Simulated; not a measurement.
# The pair CO···ClH₃Si: a pair, distance and turn

A grid of calculations on the pair CO···ClH₃Si, to see where the energy is lowest and how it rises around there.

Program: an electronic-structure code. Level of theory: RKS PBE0-D4/def2-SVPD. These are calculated values, not measurements.

**1. Where the work starts**

7 atoms, charge 0, spin multiplicity 1.

Atoms are counted from 1 here; the program's logs count them from 0.

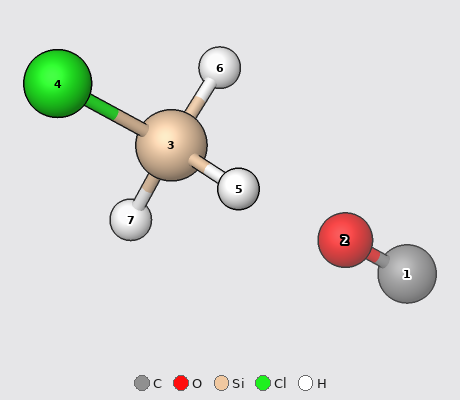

Start geometry, drawn with carbon grey, oxygen red, silicon light orange, chlorine green, hydrogen white; atoms are numbered from 1 in the order of the file.

Geometry (Å):

```mol
CH3ClOSi
  3D, bonds by distance, orders not assigned

  7  5  0  0  0  0  0  0  0  0999 V2000
   -0.4958   -0.2089   -3.3325 C   0  0
   -0.3286   -0.1390   -2.2047 O   0  0
    0.1436    0.0604    0.9652 Si  0  0
    0.4531    0.1939    3.0365 Cl  0  0
   -1.1450    0.7520    0.6477 H   0  0
    0.0778   -1.3902    0.6032 H   0  0
    1.2950    0.7319    0.2847 H   0  0
  1  2  8  0
  3  4  8  0
  3  5  8  0
  3  6  8  0
  3  7  8  0
M  END
```

This geometry comes from a loose relaxation at PBE in a small basis, which is not shown.

**2. Geometry optimisation**

input.yaml reads:

```yaml
crystal:
  periodic: [false, false, false]
  atoms:
    - { symbol: C, position_ang: [-0.495756, -0.208939, -3.332539] }
    - { symbol: O, position_ang: [-0.32863, -0.139016, -2.204748] }
    - { symbol: Si, position_ang: [0.143601, 0.060428, 0.965194] }
    - { symbol: Cl, position_ang: [0.453076, 0.193872, 3.036455] }
    - { symbol: H, position_ang: [-1.145045, 0.751992, 0.647687] }
    - { symbol: H, position_ang: [0.077822, -1.390208, 0.603215] }
    - { symbol: H, position_ang: [1.295033, 0.731871, 0.284737] }
basis:
  gaussian: { orbitals: def2-SVPD }
hamiltonian:
  xc: pbe0
  dispersion: d4
output:
  forces: true
relax:
  f_tol: 0.003
  max_steps: 120
```

Launch:

```sh
$ dft run input.yaml --threads 1 --pin off --max-ram 2560MiB --backend cpu --events-out ev --progress --plain --runs-dir out
```

What it wrote, cut to the lines that bear on the results:

```text
Warning: RAYON_NUM_THREADS=1 ignored (pool sized by the plan → 1); use --threads N
[...]
Functional definition: PBE0
[...]
1206 factors; integrals over basis functions are off by at most 4.8e-4 eV
[...]
mean field -23514.11982079 eV, -864.1279649711 hartree, gradient 4.2e-5 eV, S^2 0.000000; 0 other end points of the search recorded, 0 dependent functions left out
[...]
reference -23514.11986295 eV, -864.1279665206 hartree; 24, 24 occupied and 94, 94 virtual orbitals, 1206 factors
relax step   1: F+E_penalty+E_count = -23514.21578726 eV  Δ(F+E_penalty+E_count) = +0.000e0 eV  max|allowed force component| = 1.612e0 eV/Å  Δτ_max = 0.0000 Å  (23 SCF iters, accepted)
[...]
relax step   5: F+E_penalty+E_count = -23514.23187284 eV  Δ(F+E_penalty+E_count) = -2.662e-5 eV  max|allowed force component| = 2.419e-2 eV/Å  Δτ_max = 0.0058 Å  (30 SCF iters, accepted)
[...]
relax step   6: F+E_penalty+E_count = -23514.23188132 eV  Δ(F+E_penalty+E_count) = -8.472e-6 eV  max|allowed force component| = 2.953e-4 eV/Å  Δτ_max = 0.0009 Å  (23 SCF iters, accepted)
1206 factors; integrals over basis functions are off by at most 4.6e-4 eV
mean field -23514.13547375 eV, -864.1285402069 hartree, gradient 1.7e-5 eV, S^2 0.000000; 1 other end points of the search recorded, 0 dependent functions left out
[...]
reference -23514.13551587 eV, -864.1285417548 hartree; 24, 24 occupied and 94, 94 virtual orbitals, 1206 factors
Total energy: -23514.23192344 eV, -864.1320846675 hartree
Atom 0 at    -0.493311    -0.207911    -3.313580 Å, force    -0.000086    -0.000191    -0.000274 eV/Å
Atom 1 at    -0.327627    -0.139119    -2.198953 Å, force     0.000063     0.000092     0.000295 eV/Å
Atom 2 at     0.142875     0.060238     0.959506 Å, force     0.000021    -0.000033    -0.000019 eV/Å
Atom 3 at     0.449806     0.192218     3.016770 Å, force    -0.000012    -0.000088     0.000194 eV/Å
Atom 4 at    -1.137031     0.747660     0.647146 Å, force     0.000070     0.000030    -0.000036 eV/Å
Atom 5 at     0.077913    -1.380791     0.602398 Å, force     0.000004     0.000179    -0.000169 eV/Å
Atom 6 at     1.287477     0.727704     0.286715 Å, force    -0.000059     0.000011     0.000009 eV/Å
Dipole moment:    -0.052971    -0.022777    -0.355048 e Å
```

Wall time 37 s (1 thread of Arm Neoverse V1, shared host); peak memory 0.26 GiB.

Energy and force along the way:

```csv
step,energy from step 1 (eV),largest force component (eV/Å)
1,0.0000,1.6122
2,-0.0158,0.0548
3,-0.0161,0.0208
4,-0.0160,0.0643
5,-0.0161,0.0242
6,-0.0161,0.0003
```

Bond lengths before and after, largest changes first:

```csv
bond,before (Å),after (Å),change (Å)
Si3–Cl4,2.099,2.084,-0.014
C1–O2,1.142,1.129,-0.013
Si3–H5,1.497,1.486,-0.011
Si3–H6,1.497,1.486,-0.011
Si3–H7,1.497,1.486,-0.011
```

**3. Reference: SiH3Cl by itself**

input.yaml reads:

```yaml
crystal:
  periodic: [false, false, false]
  atoms:
    - { symbol: Si, position_ang: [0.142875, 0.060238, 0.959506] }
    - { symbol: Cl, position_ang: [0.449806, 0.192218, 3.01677] }
    - { symbol: H, position_ang: [-1.137031, 0.74766, 0.647146] }
    - { symbol: H, position_ang: [0.077913, -1.380791, 0.602398] }
    - { symbol: H, position_ang: [1.287477, 0.727704, 0.286715] }
basis:
  gaussian: { orbitals: def2-SVPD }
hamiltonian:
  xc: pbe0
  dispersion: d4
output:
  forces: true
```

Launch:

```sh
$ dft run input.yaml --threads 1 --pin off --max-ram 2560MiB --backend cpu --events-out ev --progress --plain --runs-dir out
```

What it wrote, cut to the lines that bear on the results:

```text
Warning: RAYON_NUM_THREADS=1 ignored (pool sized by the plan → 1); use --threads N
[...]
[... 1 set-up line as earlier in the session ...]
[...]
712 factors; integrals over basis functions are off by at most 9.4e-4 eV
[...]
mean field -20436.40568508 eV, -751.0240566335 hartree, gradient 2.7e-5 eV, S^2 0.000000; 0 other end points of the search recorded, 0 dependent functions left out
[...]
reference -20436.40571725 eV, -751.0240578155 hartree; 17, 17 occupied and 58, 58 virtual orbitals, 712 factors
Total energy: -20436.46790752 eV, -751.0263432659 hartree
Atom 0 at     0.142875     0.060238     0.959506 Å, force     0.010187     0.004148     0.068558 eV/Å
Atom 1 at     0.449806     0.192218     3.016770 Å, force    -0.000669    -0.000305    -0.004371 eV/Å
Atom 2 at    -1.137031     0.747660     0.647146 Å, force    -0.009221     0.002267    -0.020739 eV/Å
Atom 3 at     0.077913    -1.380791     0.602398 Å, force    -0.003140    -0.008253    -0.020869 eV/Å
Atom 4 at     1.287477     0.727704     0.286715 Å, force     0.002842     0.002144    -0.022579 eV/Å
Dipole moment:    -0.048730    -0.020948    -0.326635 e Å
```

Wall time 1.6 s (1 thread of Arm Neoverse V1, shared host); peak memory 0.12 GiB.

**4. Reference: CO by itself**

input.yaml reads:

```yaml
crystal:
  periodic: [false, false, false]
  atoms:
    - { symbol: C, position_ang: [-0.493311, -0.207911, -3.31358] }
    - { symbol: O, position_ang: [-0.327627, -0.139119, -2.198953] }
basis:
  gaussian: { orbitals: def2-SVPD }
hamiltonian:
  xc: pbe0
  dispersion: d4
output:
  forces: true
```

Launch:

```sh
$ dft run input.yaml --threads 1 --pin off --max-ram 2560MiB --backend cpu --events-out ev --progress --plain --runs-dir out
```

What it wrote, cut to the lines that bear on the results:

```text
Warning: RAYON_NUM_THREADS=1 ignored (pool sized by the plan → 1); use --threads N
[...]
[... 1 set-up line as earlier in the session ...]
[...]
354 factors; their error is unknown
[...]
mean field -3077.67106376 eV, -113.1023254730 hartree, gradient 7.1e-5 eV, S^2 0.000000; 0 other end points of the search recorded, 0 dependent functions left out
[...]
reference -3077.67108864 eV, -113.1023263870 hartree; 7, 7 occupied and 36, 36 virtual orbitals, 354 factors
Total energy: -3077.67968782 eV, -113.1026424011 hartree
Atom 0 at    -0.493311    -0.207911    -3.313580 Å, force     0.007114     0.002954     0.047860 eV/Å
Atom 1 at    -0.327627    -0.139119    -2.198953 Å, force    -0.007114    -0.002954    -0.047860 eV/Å
Dipole moment:     0.003818     0.001585     0.025685 e Å
```

It took 0.35 s on 1 thread of Arm Neoverse V1, shared host; peak memory 0.073 GiB.

**5. Plan of the scan**

The axes are (1) distance Si3···O2: 11 values from 2.688 to 4.088 Å; (2) turn of C1, O2 about its own atom O2: 10 values from −180 to 144 °, periodic.

Nothing else is relaxed (both partners rigid). Energies count from the two partners far apart, frozen as in the relaxed pair, each in its own basis (no counterpoise correction). Points are written as (first, second).

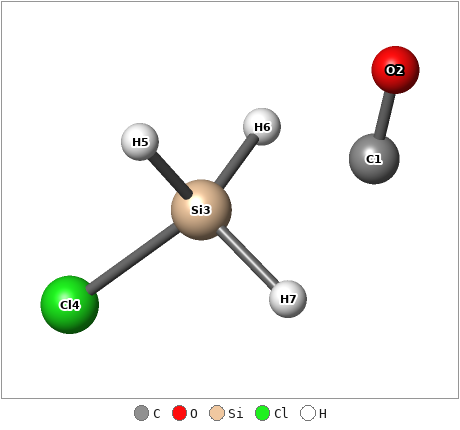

The geometry at (3.076 Å, 144°).

Below, 3 of the grid's runs; all are launched alike.

**6. Grid point (3.076 Å, 144°)**

input.yaml reads:

```yaml
crystal:
  periodic: [false, false, false]
  atoms:
    - { symbol: C, position_ang: [0.468525, 0.046813, -1.278547] }
    - { symbol: O, position_ang: [-0.309462, -0.131422, -2.077011] }
    - { symbol: Si, position_ang: [0.142875, 0.060238, 0.959506] }
    - { symbol: Cl, position_ang: [0.449806, 0.192218, 3.01677] }
    - { symbol: H, position_ang: [-1.137031, 0.74766, 0.647146] }
    - { symbol: H, position_ang: [0.077913, -1.380791, 0.602398] }
    - { symbol: H, position_ang: [1.287477, 0.727704, 0.286715] }
basis:
  gaussian: { orbitals: def2-SVPD }
hamiltonian:
  xc: pbe0
  dispersion: d4
output:
  forces: true
```

Launch:

```sh
$ dft run input.yaml --threads 1 --pin off --max-ram 2560MiB --backend cpu --events-out ev --progress --plain --runs-dir out
```

What it wrote, cut to the lines that bear on the results:

```text
Warning: RAYON_NUM_THREADS=1 ignored (pool sized by the plan → 1); use --threads N
[...]
[... 1 set-up line as earlier in the session ...]
[...]
1137 factors; integrals over basis functions are off by at most 8.6e-4 eV
[...]
mean field -23512.83596439 eV, -864.0807841186 hartree, gradient 1.2e-5 eV, S^2 0.000000; 0 other end points of the search recorded, 0 dependent functions left out
[...]
reference -23512.83600451 eV, -864.0807855929 hartree; 24, 24 occupied and 94, 94 virtual orbitals, 1137 factors
Total energy: -23512.95324666 eV, -864.0850941627 hartree
Atom 0 at     0.468525     0.046813    -1.278547 Å, force    -0.787736    -1.200187    -3.292322 eV/Å
Atom 1 at    -0.309462    -0.131422    -2.077011 Å, force    -0.220601     0.249652    -0.297047 eV/Å
Atom 2 at     0.142875     0.060238     0.959506 Å, force     0.949974     0.613173     1.239525 eV/Å
Atom 3 at     0.449806     0.192218     3.016770 Å, force    -0.246919    -0.100634     0.434606 eV/Å
Atom 4 at    -1.137031     0.747660     0.647146 Å, force    -0.021172    -0.006977    -0.150857 eV/Å
Atom 5 at     0.077913    -1.380791     0.602398 Å, force     0.081505    -0.056355     0.013204 eV/Å
Atom 6 at     1.287477     0.727704     0.286715 Å, force     0.244949     0.501328     2.052891 eV/Å
Dipole moment:    -0.041164    -0.033284    -0.516950 e Å
```

Run time: 4.9 s. Hardware: 1 thread of Arm Neoverse V1, shared host; peak memory 0.23 GiB.

On the map this point reads 27.5 kcal/mol.

**7. Grid point (2.743 Å, 36°)**

input.yaml, as its differences from that of step 6:

```diff
@@ -3,4 +3,4 @@
   atoms:
-    - { symbol: C, position_ang: [0.468525, 0.046813, -1.278547] }
-    - { symbol: O, position_ang: [-0.309462, -0.131422, -2.077011] }
+    - { symbol: C, position_ang: [0.249858, -0.046074, -2.753245] }
+    - { symbol: O, position_ang: [-0.260493, -0.110673, -1.748285] }
     - { symbol: Si, position_ang: [0.142875, 0.060238, 0.959506] }
```

Launch:

```sh
$ dft run input.yaml --threads 1 --pin off --max-ram 2560MiB --backend cpu --events-out ev --progress --plain --runs-dir out
```

What it wrote, cut to the lines that bear on the results:

```text
Warning: RAYON_NUM_THREADS=1 ignored (pool sized by the plan → 1); use --threads N
[...]
[... 1 set-up line as earlier in the session ...]
[...]
1137 factors; integrals over basis functions are off by at most 8.9e-4 eV
[...]
mean field -23514.04321732 eV, -864.1251498454 hartree, gradient 2.2e-5 eV, S^2 0.000000; 0 other end points of the search recorded, 0 dependent functions left out
[...]
reference -23514.04325728 eV, -864.1251513142 hartree; 24, 24 occupied and 94, 94 virtual orbitals, 1137 factors
Total energy: -23514.15056885 eV, -864.1290949414 hartree
Atom 0 at     0.249858    -0.046074    -2.753245 Å, force     0.015239    -0.005104    -0.149803 eV/Å
Atom 1 at    -0.260493    -0.110673    -1.748285 Å, force    -0.039772    -0.014505    -0.204681 eV/Å
Atom 2 at     0.142875     0.060238     0.959506 Å, force    -0.053322    -0.000925     0.121321 eV/Å
Atom 3 at     0.449806     0.192218     3.016770 Å, force     0.014448     0.002977     0.025156 eV/Å
Atom 4 at    -1.137031     0.747660     0.647146 Å, force     0.023559     0.004985     0.074201 eV/Å
Atom 5 at     0.077913    -1.380791     0.602398 Å, force     0.019796     0.005039     0.065744 eV/Å
Atom 6 at     1.287477     0.727704     0.286715 Å, force     0.020051     0.007535     0.068062 eV/Å
Dipole moment:    -0.071525    -0.028386    -0.403487 e Å
```

Run time: 4.6 s. Hardware: 1 thread of Arm Neoverse V1, shared host; peak memory 0.23 GiB.

That is −0.07 kcal/mol from the zero.

**8. Point (4.088 Å, −180°)**

input.yaml, as its differences from that of step 7:

```diff
@@ -3,4 +3,4 @@
   atoms:
-    - { symbol: C, position_ang: [0.249858, -0.046074, -2.753245] }
-    - { symbol: O, position_ang: [-0.260493, -0.110673, -1.748285] }
+    - { symbol: C, position_ang: [-0.293148, -0.12281, -1.961493] }
+    - { symbol: O, position_ang: [-0.458281, -0.194477, -3.076021] }
     - { symbol: Si, position_ang: [0.142875, 0.060238, 0.959506] }
```

Launch:

```sh
$ dft run input.yaml --threads 1 --pin off --max-ram 2560MiB --backend cpu --events-out ev --progress --plain --runs-dir out
```

What it wrote, cut to the lines that bear on the results:

```text
Warning: RAYON_NUM_THREADS=1 ignored (pool sized by the plan → 1); use --threads N
[...]
[... 1 set-up line as earlier in the session ...]
[...]
1137 factors; integrals over basis functions are off by at most 1.2e-3 eV
[...]
mean field -23514.14607272 eV, -864.1289297117 hartree, gradient 9.1e-6 eV, S^2 0.000000; 0 other end points of the search recorded, 0 dependent functions left out
[...]
reference -23514.14611525 eV, -864.1289312748 hartree; 24, 24 occupied and 94, 94 virtual orbitals, 1137 factors
Total energy: -23514.24985758 eV, -864.1327437350 hartree
Atom 0 at    -0.293148    -0.122810    -1.961493 Å, force    -0.051406    -0.024696    -0.349611 eV/Å
Atom 1 at    -0.458281    -0.194477    -3.076021 Å, force     0.034478     0.015862     0.234285 eV/Å
Atom 2 at     0.142875     0.060238     0.959506 Å, force    -0.027294    -0.009672    -0.179097 eV/Å
Atom 3 at     0.449806     0.192218     3.016770 Å, force     0.013350     0.005190     0.088901 eV/Å
Atom 4 at    -1.137031     0.747660     0.647146 Å, force    -0.009891     0.016442     0.071611 eV/Å
Atom 5 at     0.077913    -1.380791     0.602398 Å, force     0.010127    -0.019216     0.068750 eV/Å
Atom 6 at     1.287477     0.727704     0.286715 Å, force     0.030636     0.016089     0.065162 eV/Å
Dipole moment:    -0.068904    -0.029402    -0.461728 e Å
```

Run time: 4.6 s. Hardware: 1 thread of Arm Neoverse V1, shared host; peak memory 0.23 GiB.

That is −2.4 kcal/mol from the zero.

**9. All points together**

110 points were computed. Energies in kcal/mol, from the two partners far apart, frozen as in the relaxed pair, each in its own basis (no counterpoise correction):

```
turn of C1, O2 about its own atom O2 (°) ↓, distance Si3···O2 (Å) →  2.688  2.743  2.835  2.947  3.076  3.218  3.372  3.537  3.712  3.896  4.088
                                                                144   84.4   72.7   56.3   40.8   27.5   17.3   10.0    5.1    1.9    0.1   −0.8
                                                                108   12.7   10.6    7.7    5.0    2.8    1.2    0.2   −0.5   −0.7   −0.8   −0.7
                                                                 72    2.3    1.5    0.5   −0.3   −0.9   −1.2   −1.3   −1.2   −1.1   −0.9   −0.7
                                                                 36    0.4   −0.1   −0.7   −1.2   −1.4   −1.6   −1.5   −1.4   −1.2   −1.0   −0.8
                                                                  0   −0.2   −0.7   −1.2   −1.7   −1.9   −1.9   −1.9   −1.7   −1.4   −1.2   −0.9
                                                                −36    0.4   −0.1   −0.7   −1.2   −1.5   −1.6   −1.5   −1.4   −1.2   −1.0   −0.8
                                                                −72    2.3    1.5    0.5   −0.3   −0.9   −1.2   −1.3   −1.2   −1.1   −0.9   −0.7
                                                               −108   11.0    9.1    6.5    4.1    2.2    0.8   −0.1   −0.6   −0.8   −0.9   −0.8
                                                               −144   65.9   56.8   44.1   32.1   21.8   13.7    7.9    3.8    1.3   −0.2   −1.0
                                                               −180   83.7   67.4   47.7   32.2   20.9   12.8    7.0    2.9    0.1   −1.5   −2.4
```

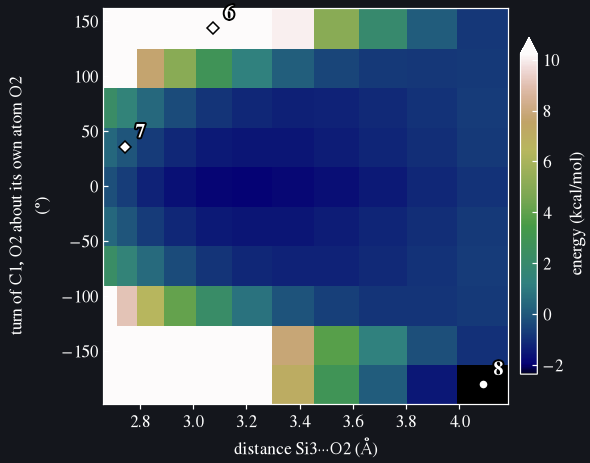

The map; numbers mark the steps of this session that print a point's run. The picture shows one coloured cell a grid point, one colour for all values above the top of the scale.

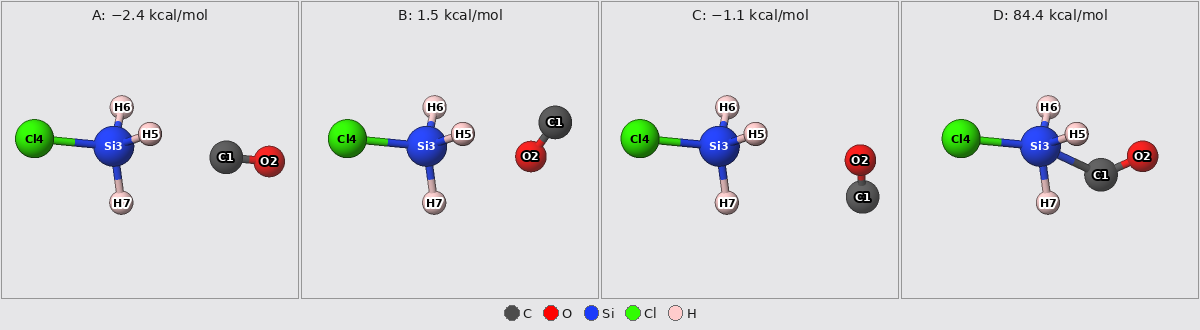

Structures on the grid, at one scale: A at (4.088 Å, −180°); B at (2.743 Å, −72°); C at (3.712 Å, 72°); D at (2.688 Å, 144°).

On the same grid, largest force on an atom (eV/Å):

| turn of C1, O2 about its own atom O2 (°) ↓, distance Si3···O2 (Å) → | 2.688 | 2.743 | 2.835 | 2.947 | 3.076 | 3.218 | 3.372 | 3.537 | 3.712 | 3.896 | 4.088 |
| --- | --- | --- | --- | --- | --- | --- | --- | --- | --- | --- | --- |
| 144 | 8.9 | 7.9 | 6.4 | 4.9 | 3.6 | 2.5 | 1.7 | 1.1 | 0.7 | 0.5 | 0.3 |
| 108 | 1.8 | 1.6 | 1.2 | 0.9 | 0.6 | 0.4 | 0.3 | 0.2 | 0.1 | 0.1 | 0.1 |
| 72 | 0.4 | 0.4 | 0.2 | 0.2 | 0.1 | 0.1 | 0.1 | 0.1 | 0.1 | 0.1 | 0.1 |
| 36 | 0.3 | 0.2 | 0.1 | 0.1 | 0.1 | 0.1 | 0.1 | 0.1 | 0.1 | 0.1 | 0.1 |
| 0 | 0.3 | 0.3 | 0.2 | 0.1 | 0.0 | 0.0 | 0.0 | 0.0 | 0.0 | 0.0 | 0.0 |
| −36 | 0.3 | 0.2 | 0.1 | 0.1 | 0.1 | 0.1 | 0.1 | 0.1 | 0.1 | 0.1 | 0.1 |
| −72 | 0.4 | 0.3 | 0.2 | 0.2 | 0.1 | 0.1 | 0.1 | 0.1 | 0.1 | 0.1 | 0.1 |
| −108 | 1.4 | 1.2 | 0.9 | 0.7 | 0.5 | 0.3 | 0.2 | 0.2 | 0.1 | 0.1 | 0.1 |
| −144 | 6.7 | 5.9 | 4.8 | 3.7 | 2.7 | 1.9 | 1.3 | 0.9 | 0.6 | 0.4 | 0.3 |
| −180 | 12.5 | 9.5 | 6.1 | 3.8 | 2.4 | 1.7 | 1.3 | 1.0 | 0.7 | 0.5 | 0.4 |

**10. What came out**

```
                       quantity                                                                      value
                   lowest point                                            (4.088 Å, −180°), −2.4 kcal/mol
         highest computed point                            (2.688 Å, 144°), 86.7 kcal/mol above the lowest
largest force on an atom (eV/Å)  0.0 at (3.218 Å, 0°) to 12.5 at (2.688 Å, −180°); 0.4 at the lowest point
        time for the whole task                                            10 min on 1 thread, shared host
```

What this shows: The lowest computed point is at (4.088 Å, −180°), −2.4 kcal/mol from the two partners far apart, frozen as in the relaxed pair, each in its own basis (no counterpoise correction). It lies at the edge of the scanned range, so the true minimum may lie outside. The grid is coarse, so the true minimum lies between grid points and may sit elsewhere than the lowest one. The highest computed point, (2.688 Å, 144°), lies 86.7 kcal/mol above the lowest. Between some neighbouring points the energy changes steeply; a change of electronic state there was not ruled out. Without a counterpoise correction the wells come out somewhat too deep.
